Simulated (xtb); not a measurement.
**Frequency calculation, with input and output: C5H5ClN2O2W (part 1 of 2)**

The run: frequency calculation of C5H5ClN2O2W (WCp(NO)2Cl), SMILES [O+]#[N]->[W-]1234([Cl])(<-[N]#[O+])<-[cH]5[cH]->1[cH]->2[cH-]->3[cH]->45. Method and program: GFN2-xTB (xtb 6.7.1 later snapshot).

The geometry was optimised with GFN2-xTB.

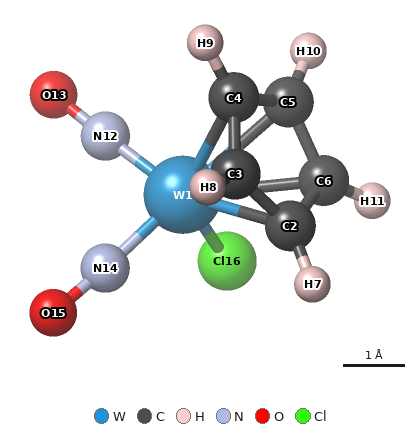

Fig. 1: The structure as given in the input (ball-and-stick view, seen at a tilt; atoms are numbered from 1 in the order of the input). Sticks mark near contacts. Bond lengths as drawn: Cl–W 2.37 Å, C–C 1.41 to 1.43 Å, C–H 1.08 Å, C–W 2.33 to 2.36 Å, N–O 1.17 Å and N–W 1.79 Å.

## Input file (geom.xyz)
```
16
start
W     -0.019572    -0.038368    -0.876099
C     -1.268929     0.090460     1.091818
C     -0.234626     1.069821     1.159370
C      1.014196     0.388482     1.165039
C      0.749730    -1.012341     1.104042
C     -0.653635    -1.183958     1.083014
H     -2.325784     0.279322     1.238689
H     -0.375953     2.127307     1.347875
H      1.978279     0.841837     1.361229
H      1.479738    -1.797930     1.259721
H     -1.172427    -2.132690     1.143255
N      1.410276    -0.047984    -1.958992
O      2.387153     0.024142    -2.607339
N     -0.734301     1.193567    -1.966357
O     -1.154257     2.075060    -2.619488
Cl    -1.079889    -1.876757    -1.925779
```

## File input.inp
```
$symmetry
   desy=0.3
$end
```

Run on 1 thread of Arm Neoverse V2, 24 GiB of memory available, shared host.

Launched with:
```bash
xtb geom.xyz --input input.inp --gfn 2 --hess | tee out.txt
```

## Output
```
* xtb version 6.7.1
   ID    Z sym.   atoms
    1   74 W      1
    2    6 C      2-6
    3    1 H      7-11
    4    7 N      12, 14
    5    8 O      13, 15
    6   17 Cl     16

           -------------------------------------------------
          |                Calculation Setup                |
           -------------------------------------------------

          program call               : xtb geom.xyz --input input.inp --gfn 2 --hess
          coordinate file            : geom.xyz
          omp threads                :                     1

molecular fragmentation (1/2 indicates fragments):
1111111111111112
# atoms in fragment 1/2:    15     1
 fragment masses (1/2) :      308.95       35.45
CMA distance (Bohr)    :   4.887
constraining FC (au)   :  0.0500

           -------------------------------------------------
          |                 G F N 2 - x T B                 |
           -------------------------------------------------

      * Hamiltonian:
        H0-scaling (s, p, d)           1.850000    2.230000    2.230000
        zeta-weighting                 0.500000
      * Dispersion:
        s8                             2.700000
        a1                             0.520000
        a2                             5.000000
        s9                             5.000000
      * Repulsion:
        kExp                           1.500000    1.000000
        rExp                           1.000000
      * Coulomb:
        alpha                          2.000000
        third order                    shell-resolved
        anisotropic                    true
        a3                             3.000000
        a5                             4.000000
        cn-shift                       1.200000
        cn-exp                         4.000000
        max-rad                        5.000000

          ...................................................
          :                      SETUP                      :
          :.................................................:
          :  # basis functions                  61          :
          :  # atomic orbitals                  59          :
          :  # shells                           29          :
          :  # electrons                        60          :
          :  max. iterations                   250          :
          :  Hamiltonian                  GFN2-xTB          :
          :  restarted?                      false          :
          :  GBSA solvation                  false          :
          :  PC potential                    false          :
          :  electronic temp.          300.0000000     K    :
          :  accuracy                    1.0000000          :
          :  -> integral cutoff          0.2500000E+02      :
          :  -> integral neglect         0.1000000E-07      :
          :  -> SCF convergence          0.1000000E-05 Eh   :
          :  -> wf. convergence          0.1000000E-03 e    :
          :  Broyden damping             0.4000000          :
          :  net charge                          0          :
          :  unpaired electrons                  0          :
          ...................................................

 iter      E             dE          RMSdq      gap      omega  full diag
   1    -25.6194014 -0.256194E+02  0.179E+01    3.15       0.0  T
   2    -22.7168806  0.290252E+01  0.220E+01    0.02       1.0  T
   3    -31.3467599 -0.862988E+01  0.284E+01    0.52       1.0  T
   4    -33.2626624 -0.191590E+01  0.107E+01    0.86       1.0  T
   5    -34.1208728 -0.858210E+00  0.672E+00    1.07       1.0  T
   6    -34.5240226 -0.403150E+00  0.474E+00    1.34       1.0  T
   7    -34.4566089  0.674138E-01  0.368E+00    0.92       1.0  T
   8    -34.5172226 -0.606138E-01  0.244E+00    0.89       1.0  T
   9    -34.5753281 -0.581055E-01  0.252E+00    0.95       1.0  T
  10    -34.5852478 -0.991967E-02  0.811E-01    1.01       1.0  T
  11    -34.5859198 -0.671965E-03  0.676E-01    1.02       1.0  T
  12    -34.5865526 -0.632887E-03  0.628E-01    1.04       1.0  T
  13    -34.5873684 -0.815793E-03  0.165E-01    1.04       1.0  T
  14    -34.5874192 -0.507920E-04  0.891E-02    1.05       1.0  T
  15    -34.5874430 -0.238218E-04  0.399E-02    1.05       1.0  T
  16    -34.5874404  0.261330E-05  0.264E-02    1.05       1.0  T
  17    -34.5874439 -0.345117E-05  0.272E-02    1.06       1.0  T
  18    -34.5874506 -0.668069E-05  0.174E-02    1.06       1.4  T
  19    -34.5874493  0.126099E-05  0.107E-02    1.06       2.3  T
  20    -34.5874505 -0.122135E-05  0.101E-02    1.06       2.5  T
  21    -34.5874513 -0.755630E-06  0.217E-03    1.06      11.5  T
  22    -34.5874513 -0.768490E-08  0.132E-03    1.06      18.9  T
  23    -34.5874513 -0.193929E-07  0.441E-04    1.06      56.7  T
  24    -34.5874513 -0.520224E-09  0.233E-04    1.06     107.4  T

   *** convergence criteria satisfied after 24 iterations ***

         #    Occupation            Energy/Eh            Energy/eV
      -------------------------------------------------------------
         1        2.0000           -1.0608952             -28.8684
       ...           ...                  ...                  ...
        24        2.0000           -0.4372822             -11.8991
        25        2.0000           -0.4362920             -11.8721
        26        2.0000           -0.4218589             -11.4794
        27        2.0000           -0.4190282             -11.4023
        28        2.0000           -0.4103923             -11.1673
        29        2.0000           -0.3876829             -10.5494
        30        2.0000           -0.3793573             -10.3228 (HOMO)
        31                         -0.3405640              -9.2672 (LUMO)
        32                         -0.2848435              -7.7510
        33                         -0.2710802              -7.3765
        34                         -0.2572230              -6.9994
        35                         -0.2136692              -5.8142
       ...                                ...                  ...
        59                          1.8075094              49.1848
      -------------------------------------------------------------
                  HL-Gap            0.0387933 Eh            1.0556 eV
             Fermi-level           -0.3599606 Eh           -9.7950 eV

 SCC (total)                   0 d,  0 h,  0 min,  0.020 sec
 SCC setup                      ...        0 min,  0.000 sec (  0.426%)
 Dispersion                     ...        0 min,  0.000 sec (  0.359%)
 classical contributions        ...        0 min,  0.000 sec (  0.054%)
 integral evaluation            ...        0 min,  0.002 sec (  9.661%)
 iterations                     ...        0 min,  0.014 sec ( 70.211%)
 molecular gradient             ...        0 min,  0.004 sec ( 18.769%)
 printout                       ...        0 min,  0.000 sec (  0.462%)

         :::::::::::::::::::::::::::::::::::::::::::::::::::::
         ::                     SUMMARY                     ::
         :::::::::::::::::::::::::::::::::::::::::::::::::::::
         :: total energy             -34.254131087203 Eh    ::
         :: gradient norm              0.000121922065 Eh/a0 ::
         :: HOMO-LUMO gap              1.055620389464 eV    ::
         ::.................................................::
         :: SCC energy               -34.587343477491 Eh    ::
         :: -> isotropic ES            0.023776940141 Eh    ::
         :: -> anisotropic ES          0.005898167571 Eh    ::
         :: -> anisotropic XC          0.011055336252 Eh    ::
         :: -> dispersion             -0.016825767653 Eh    ::
         :: repulsion energy           0.333212390288 Eh    ::
         :: add. restraining           0.000000000000 Eh    ::
         :: total charge               0.000000000000 e     ::
         :::::::::::::::::::::::::::::::::::::::::::::::::::::

           -------------------------------------------------
          |                Numerical Hessian                |
           -------------------------------------------------
step length          :   0.00500
SCC accuracy         :   0.30000
Hessian scale factor :   1.00000
frozen atoms in %    :   0.00000    0
RMS gradient         :   0.00012
estimated CPU  time      0.02 min

writing file <hessian>, containing the non-mass-weighted Hessian matrix in atomic units (Eₕ/Bohr²).

 projected vibrational frequencies (cm⁻¹)
eigval :       -0.00    -0.00    -0.00     0.00     0.00     0.00
eigval :       12.23    68.79    68.95    87.75   104.46   123.78
eigval :      269.51   288.52   292.75   303.25   342.93   380.15
eigval :      422.14   457.07   550.31   557.11   579.37   583.35
eigval :      758.46   760.49   774.84   785.08   796.40   813.75
eigval :      831.41  1016.73  1019.66  1048.95  1056.08  1145.81
eigval :     1194.79  1343.93  1344.08  1395.19  1397.28  1810.37
eigval :     1827.64  3046.21  3048.50  3060.76  3061.88  3067.95
           -------------------------------------------------
          |                Property Printout                |
           -------------------------------------------------

    * Orbital Energies and Occupations

         #    Occupation            Energy/Eh            Energy/eV
      -------------------------------------------------------------
         1        2.0000           -1.0608951             -28.8684
       ...           ...                  ...                  ...
        18        2.0000           -0.5262763             -14.3207
        19        2.0000           -0.5068009             -13.7908
        20        2.0000           -0.5054696             -13.7545
        21        2.0000           -0.4999958             -13.6056
        22        2.0000           -0.4987005             -13.5703
        23        2.0000           -0.4419666             -12.0265
        24        2.0000           -0.4372836             -11.8991
        25        2.0000           -0.4362927             -11.8721
        26        2.0000           -0.4218592             -11.4794
        27        2.0000           -0.4190298             -11.4024
        28        2.0000           -0.4103939             -11.1674
        29        2.0000           -0.3876847             -10.5494
        30        2.0000           -0.3793592             -10.3229 (HOMO)
        31                         -0.3405662              -9.2673 (LUMO)
        32                         -0.2848453              -7.7510
        33                         -0.2710822              -7.3765
        34                         -0.2572251              -6.9995
        35                         -0.2136711              -5.8143
        36                         -0.2023424              -5.5060
        37                         -0.1808504              -4.9212
        38                         -0.0919175              -2.5012
        39                          0.0566719               1.5421
        40                          0.0572315               1.5573
        41                          0.0623906               1.6977
       ...                                ...                  ...
        59                          1.8075060              49.1847
      -------------------------------------------------------------
                  HL-Gap            0.0387929 Eh            1.0556 eV
             Fermi-level           -0.3599626 Eh           -9.7951 eV

     #   Z          covCN         q      C6AA      α(0)
     1  74          6.886     0.172   399.178    36.313
     2   6          3.841    -0.036    21.187     6.548
     3   6          3.849    -0.029    21.049     6.526
     4   6          3.849    -0.029    21.062     6.528
     5   6          3.839    -0.036    21.181     6.547
     6   6          3.834    -0.014    20.798     6.488
     7   1          0.925     0.073     2.048     2.238
     8   1          0.925     0.078     2.003     2.213
     9   1          0.925     0.078     2.004     2.214
    10   1          0.925     0.073     2.048     2.238
    11   1          0.925     0.080     1.977     2.199
    12   7          1.807     0.097    20.196     6.658
    13   8          0.939    -0.157    17.353     5.587
    14   7          1.807     0.097    20.195     6.658
    15   8          0.939    -0.157    17.354     5.587
    16  17          0.853    -0.290   108.367    15.925

 Mol. C6AA /au·bohr⁶  :       5995.327605
 Mol. C8AA /au·bohr⁸  :     298151.763863
 Mol. α(0) /au        :        120.466174

Wiberg/Mayer (AO) data.
largest (>0.10) Wiberg bond orders for each atom

 ---------------------------------------------------------------------------
     #   Z sym  total        # sym  WBO       # sym  WBO       # sym  WBO
```
